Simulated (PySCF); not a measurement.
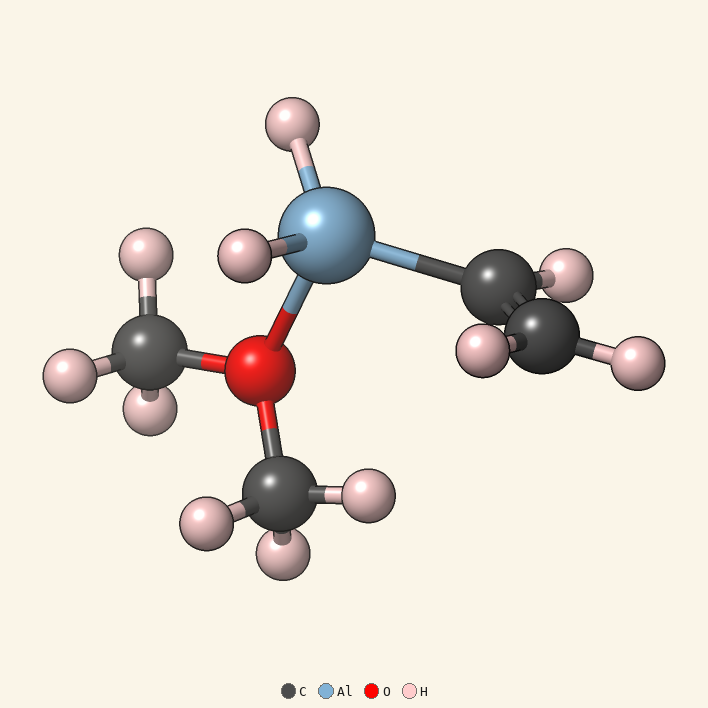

Computed geometry: PBE0-D3(BJ)/def2-SVP optimisation. No frequency run is at hand to confirm it as a minimum.

Draw it as a skeletal formula.

SMILES: C=[CH][AlH2-][O+](C)C

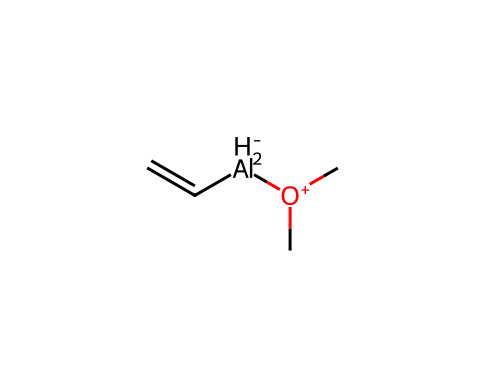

The PBE0-D3(BJ)/def2-SVP geometry optimisation behind this (17 atoms in its input) took 3.7 min of wall time on one thread (processor not recorded).
